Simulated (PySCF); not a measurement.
Geometry relaxation, with input and output: C$_{2}$H$_{7}$FGe

C$_{2}$H$_{7}$FGe, SMILES C[CH2][GeH2][F], computed with PBE0-D3(BJ)/def2-SVPD geometry optimisation, gas phase (PySCF 2.14.0).

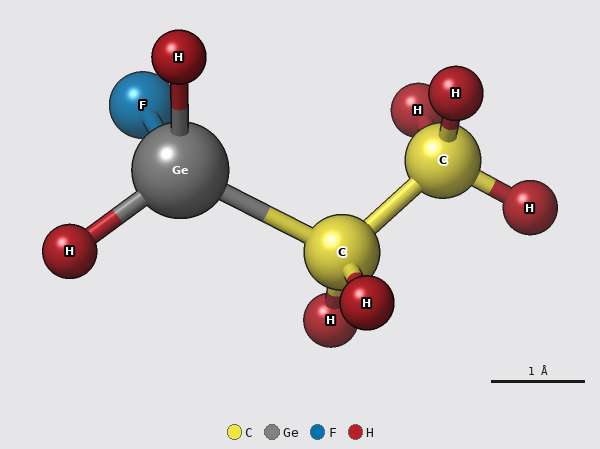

*The structure as given in the input (ball-and-stick view, seen at a tilt). Sticks mark near contacts.*

Bond lengths as drawn: C–C 1.52 Å, C–Ge 1.98 Å, C–H 1.09 Å, F–Ge 1.75 Å and Ge–H 1.51 Å.

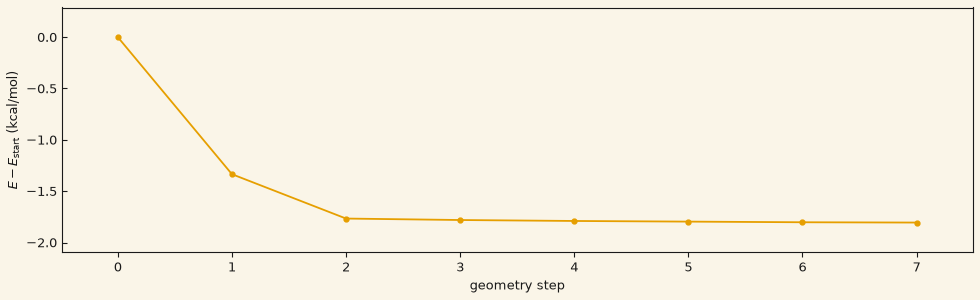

*Progress of the relaxation, step by step (steps are counted from 0).*

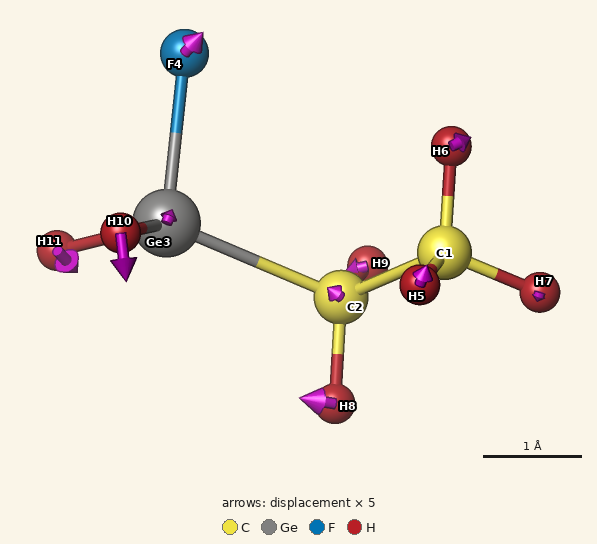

*The starting structure with the displacements as pink arrows, magnified 5 times (ball-and-stick view, seen at a tilt). The two geometries are laid on each other by the best rigid fit.*

The energy falls by 1.81 kcal/mol in 7 geometry steps. The largest force component goes from 0.62 to 0.011 eV/Å. The atom that moves furthest after the best rigid fit is H10 (0.10 Å). By element the largest moves are H 0.10 Å, F 0.07 Å, C 0.04 Å, Ge 0.03 Å. Among the contacts that change: C2–Ge3 1.984 → 1.944 Å, Ge3–H10 1.508 → 1.539 Å, Ge3–F4 1.755 → 1.769 Å, C1–H5 1.089 → 1.100 Å. Among the angles that change: F4–Ge3–H11 101.5° → 105.4°, F4–Ge3–H10 100.9° → 104.7°, C2–Ge3–H10 116.9° → 113.7°. (Atoms are counted from 1 in the order of the input.)

The input that produced these results follows, with the program's output.

Input file
```
{"job": {"xc": "PBE0", "basis": "def2-SVPD", "d3": "d3bj", "grid": 2, "kind": "geom"}, "charge": 0, "multiplicity": 1}
C     -1.372662    -0.082337     0.438529
C     -0.318749    -0.385563    -0.619899
Ge     1.441024     0.406000    -0.159758
F      1.929045    -0.385430     1.328219
H     -1.528452     0.991662     0.530207
H     -1.056013    -0.462979     1.407967
H     -2.323153    -0.545584     0.179532
H     -0.640982    -0.011113    -1.591848
H     -0.184216    -1.464894    -0.716401
H      1.448879     1.851632     0.268984
H      2.605279     0.088607    -1.065531
```

The first line tells a small driver script what to run in PySCF; the rest is the geometry in Å.

Command:
```bash
OMP_NUM_THREADS=1 python <driver script> task.json out
```

What the program printed
```
step   0  E = -2256.46760019  max force = 0.012117
step   1  E = -2256.46972704  max force = 0.008200
step   2  E = -2256.47041561  max force = 0.001623
step   3  E = -2256.47043833  max force = 0.000377
step   4  E = -2256.47045317  max force = 0.000779
step   5  E = -2256.47046311  max force = 0.000954
step   6  E = -2256.47047318  max force = 0.000581
step   7  E = -2256.47047781  max force = 0.000205
optimisation converged
```

Trajectory as extended XYZ (Å, eV, eV/Å), 8 frames, from step=0 to step=7
```
11
Properties=species:S:1:pos:R:3:forces:R:3 step=0 energy=-61401.61091
C    -1.3727   -0.0823    0.4385    0.4221  -0.0220  -0.2286
C    -0.3187   -0.3856   -0.6199    0.4254   0.4433   0.4145
Ge    1.4410    0.4060   -0.1598   -0.6231  -0.5679  -0.0540
F     1.9290   -0.3854    1.3282    0.0171  -0.3220   0.4721
H    -1.5285    0.9917    0.5302   -0.1428   0.3346   0.0949
H    -1.0560   -0.4630    1.4080    0.0030  -0.0998   0.3558
H    -2.3232   -0.5456    0.1795   -0.3316  -0.1351  -0.0455
H    -0.6410   -0.0111   -1.5918   -0.0033   0.1159  -0.3772
H    -0.1842   -1.4649   -0.7164    0.1774  -0.2565  -0.0837
H     1.4489    1.8516    0.2690   -0.2112   0.6036  -0.0222
H     2.6053    0.0886   -1.0655    0.2669  -0.0942  -0.5260
11
Properties=species:S:1:pos:R:3:forces:R:3 step=1 energy=-61401.66879
C    -1.3641    0.0451    0.4002   -0.0163  -0.0147   0.0537
C    -0.2810   -0.2820   -0.6219   -0.1288  -0.2890   0.0141
Ge    1.4887    0.2714   -0.0530    0.1383   0.1778   0.0464
F     1.8593   -0.6157    1.4515   -0.1070   0.2384  -0.4216
H    -1.4958    1.1307    0.5189    0.0110  -0.0056   0.0015
H    -1.1148   -0.3674    1.3890   -0.0340   0.0025  -0.0176
H    -2.3357   -0.3757    0.1007    0.0259   0.0263  -0.0030
H    -0.5058    0.1779   -1.5993    0.1060   0.0365   0.0472
H    -0.2333   -1.3692   -0.8027   -0.0175   0.0483   0.0089
H     1.4926    1.7774    0.3226    0.1142  -0.2255   0.0481
H     2.6054   -0.0837   -1.0670   -0.0919   0.0051   0.2224
11
Properties=species:S:1:pos:R:3:forces:R:3 step=2 energy=-61401.68752
C    -1.3696    0.0405    0.4028    0.0201   0.0206  -0.0042
C    -0.2869   -0.2892   -0.6208   -0.0251  -0.0834   0.0255
Ge    1.4861    0.2881   -0.0697   -0.0415   0.0406  -0.0060
F     1.8471   -0.5957    1.4188   -0.0093  -0.0092   0.0043
H    -1.4966    1.1265    0.5208    0.0030   0.0005   0.0074
H    -1.1273   -0.3729    1.3921    0.0014  -0.0109  -0.0120
H    -2.3416   -0.3748    0.1003   -0.0016   0.0115  -0.0139
H    -0.5032    0.1733   -1.5973   -0.0072   0.0213  -0.0005
H    -0.2378   -1.3751   -0.8001    0.0326   0.0214   0.0095
H     1.5316    1.7721    0.3367    0.0168  -0.0015   0.0023
H     2.6138   -0.0841   -1.0445    0.0107  -0.0109  -0.0124
11
Properties=species:S:1:pos:R:3:forces:R:3 step=3 energy=-61401.68814
C    -1.3692    0.0407    0.4026    0.0018   0.0006   0.0021
C    -0.2873   -0.2907   -0.6198   -0.0128  -0.0143  -0.0067
Ge    1.4838    0.2901   -0.0703   -0.0019   0.0194  -0.0088
F     1.8414   -0.5952    1.4180   -0.0024  -0.0118   0.0165
H    -1.4926    1.1267    0.5240    0.0070  -0.0007   0.0056
H    -1.1291   -0.3775    1.3902   -0.0054  -0.0090  -0.0027
H    -2.3421   -0.3698    0.0964   -0.0049   0.0104  -0.0052
H    -0.5036    0.1739   -1.5956   -0.0071   0.0027  -0.0015
H    -0.2334   -1.3757   -0.7992    0.0171   0.0031   0.0081
H     1.5364    1.7732    0.3372    0.0067   0.0026  -0.0017
H     2.6114   -0.0869   -1.0445    0.0018  -0.0029  -0.0058
11
Properties=species:S:1:pos:R:3:forces:R:3 step=4 energy=-61401.68854
C    -1.3699    0.0404    0.4023   -0.0050  -0.0129   0.0010
C    -0.2877   -0.2913   -0.6194    0.0041   0.0401  -0.0139
Ge    1.4831    0.2916   -0.0702    0.0114  -0.0095  -0.0006
F     1.8352   -0.5942    1.4199    0.0011  -0.0015   0.0062
H    -1.4854    1.1264    0.5313    0.0069   0.0011   0.0065
H    -1.1358   -0.3874    1.3871   -0.0054  -0.0060   0.0000
H    -2.3452   -0.3597    0.0897   -0.0024   0.0075  -0.0024
H    -0.5040    0.1755   -1.5945   -0.0056  -0.0128   0.0000
H    -0.2290   -1.3755   -0.7986    0.0015  -0.0092   0.0037
H     1.5444    1.7749    0.3354   -0.0025   0.0017  -0.0031
H     2.6098   -0.0921   -1.0442   -0.0040   0.0015   0.0025
11
Properties=species:S:1:pos:R:3:forces:R:3 step=5 energy=-61401.68881
C    -1.3705    0.0406    0.4016   -0.0081  -0.0132   0.0003
C    -0.2878   -0.2900   -0.6196    0.0136   0.0491  -0.0101
Ge    1.4833    0.2913   -0.0693    0.0134  -0.0207   0.0058
F     1.8291   -0.5925    1.4241    0.0026   0.0058  -0.0037
H    -1.4763    1.1262    0.5420    0.0047   0.0012   0.0067
H    -1.1439   -0.4001    1.3824   -0.0037  -0.0031   0.0003
H    -2.3485   -0.3466    0.0811   -0.0004   0.0048  -0.0011
H    -0.5036    0.1779   -1.5942   -0.0038  -0.0162  -0.0010
H    -0.2268   -1.3741   -0.7990   -0.0082  -0.0102  -0.0016
H     1.5515    1.7755    0.3318   -0.0067   0.0011  -0.0019
H     2.6092   -0.0993   -1.0418   -0.0033   0.0014   0.0062
11
Properties=species:S:1:pos:R:3:forces:R:3 step=6 energy=-61401.68909
C    -1.3713    0.0416    0.4000   -0.0071  -0.0052  -0.0005
C    -0.2877   -0.2869   -0.6208    0.0181   0.0299   0.0001
Ge    1.4845    0.2887   -0.0672    0.0078  -0.0191   0.0069
F     1.8206   -0.5897    1.4319    0.0031   0.0086  -0.0095
H    -1.4615    1.1260    0.5601    0.0014   0.0009   0.0043
H    -1.1568   -0.4203    1.3737   -0.0010  -0.0003   0.0008
H    -2.3533   -0.3244    0.0670    0.0010   0.0010  -0.0004
H    -0.5020    0.1824   -1.5950   -0.0006  -0.0097  -0.0023
H    -0.2273   -1.3710   -0.8014   -0.0138  -0.0052  -0.0075
H     1.5600    1.7747    0.3260   -0.0079  -0.0003   0.0002
H     2.6104   -0.1124   -1.0353   -0.0010  -0.0005   0.0079
11
Properties=species:S:1:pos:R:3:forces:R:3 step=7 energy=-61401.68921
C    -1.3717    0.0434    0.3981   -0.0026   0.0020  -0.0006
C    -0.2873   -0.2842   -0.6224    0.0105   0.0011   0.0062
Ge    1.4858    0.2848   -0.0647    0.0011  -0.0071   0.0027
F     1.8150   -0.5884    1.4387    0.0018   0.0045  -0.0058
H    -1.4506    1.1265    0.5728   -0.0004  -0.0001   0.0006
H    -1.1661   -0.4336    1.3664    0.0003   0.0013  -0.0003
H    -2.3562   -0.3072    0.0563    0.0014  -0.0006  -0.0002
H    -0.4992    0.1865   -1.5962    0.0017   0.0008  -0.0010
H    -0.2310   -1.3684   -0.8053   -0.0103   0.0012  -0.0082
H     1.5635    1.7722    0.3228   -0.0048  -0.0011   0.0012
H     2.6133   -0.1230   -1.0277    0.0012  -0.0021   0.0054
```

Summary

```tsv
quantity	value
outcome	converged
total energy	−2256.470478 hartree
dipole moment	2.72 D
point group	C1
hardware	1 CPU thread, shared host
wall time	81 s
peak memory	0.62 GiB
```

Hardware used: one thread of Arm Neoverse V2. The machine was shared with other jobs.
